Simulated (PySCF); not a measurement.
# C4H10AlB: what the fields show

```xyz
16

B    -0.6357    2.0051    0.2294
C     0.1607    0.8194   -0.3132
C    -0.3251   -0.6085   -0.3628
C    -1.7413   -0.9978   -0.0294
C     0.6654   -0.2571    0.7019
Al    2.4755   -0.6610    0.0237
H    -1.4806    1.8562    1.0253
H    -0.3860    3.0889   -0.1379
H     0.8930    1.0243   -1.1074
H     0.0733   -1.1593   -1.2208
H    -1.7953   -2.0705    0.1542
H    -2.0911   -0.4784    0.8580
H    -2.4098   -0.7596   -0.8557
H     0.2303   -0.1465    1.6927
H     2.5880   -0.8119   -1.5179
H     3.7711   -0.8341    0.8483
```

Geometry: GFN2-xTB.

These are results of PySCF 2.14.0, PBE0/pcSseg-1, SCF density, gas phase, non-relativistic, not measurements.

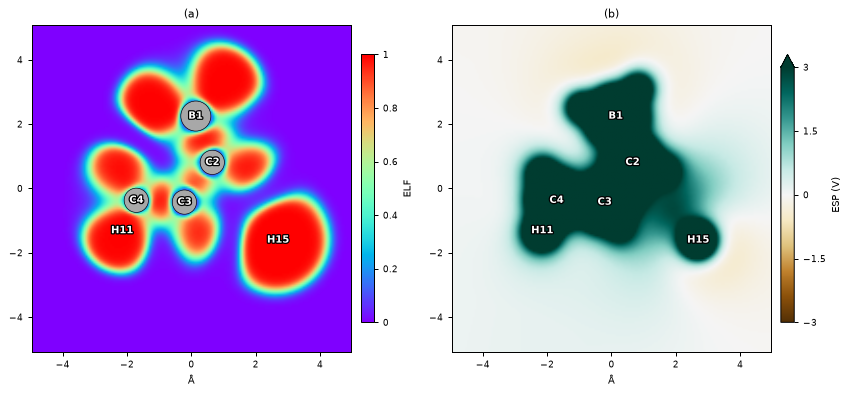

Figure 1. (a) ELF; (b) molecular electrostatic potential on the plane of atoms B1, C2 and C3. Grey discs cover the atomic cores in the ELF map.

**What do the fields say about this system?**

The section cuts through B, C and H sites.
C–C (1.51 Å): the ELF peaks at about 0.90 between the atoms; a shared electron pair.
C–B (1.53 Å): the ELF peaks at about 0.95 between the atoms, as expected for localised, covalent bonding.
C–H (1.09 Å): the ELF climbs to about 1 towards the hydrogen, as it does in any bond to H; an ordinary covalent bond to hydrogen.
In this plane, outside the dense part of the molecule, the potential is most negative (−0.5 V) near H8, which lies off the plane.

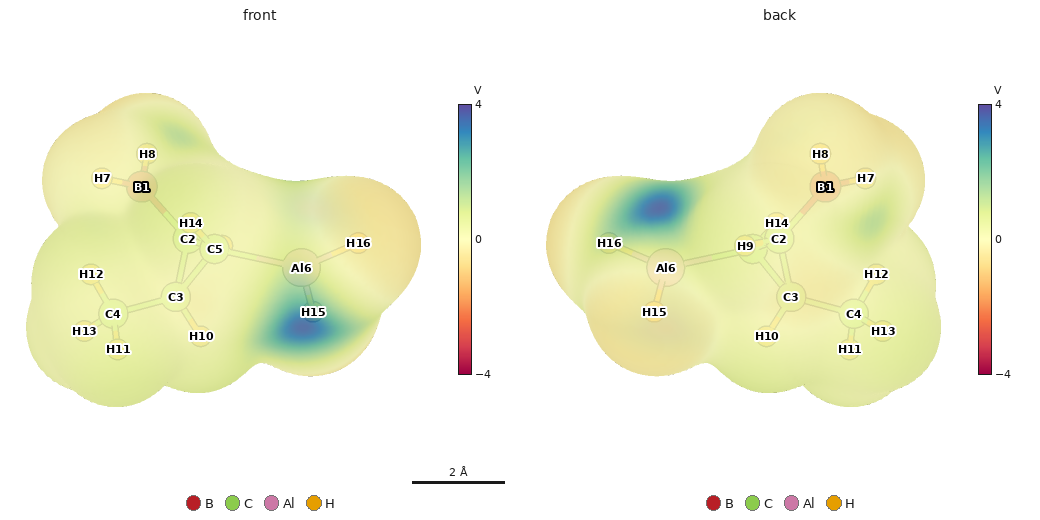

Figure 2. The electrostatic potential painted on the density surface at 0.002 e/bohr³, seen from the front and from behind; the colour scale runs from red (negative) to blue (positive).

**Describe the electrostatic potential map.**

The most negative region (about −0.5 V) lies over H16, the most positive (about +3.4 V) over Al6.

**What dipole moment does the calculation give?**

Its dipole moment is 1.05 D.

Run time: the PBE0/pcSseg-1 NMR shielding run behind this (16 atoms in its input) took 27 s on one thread of Arm Neoverse V1, with a peak memory of 0.9 GiB. The host was shared, so the time is rough.
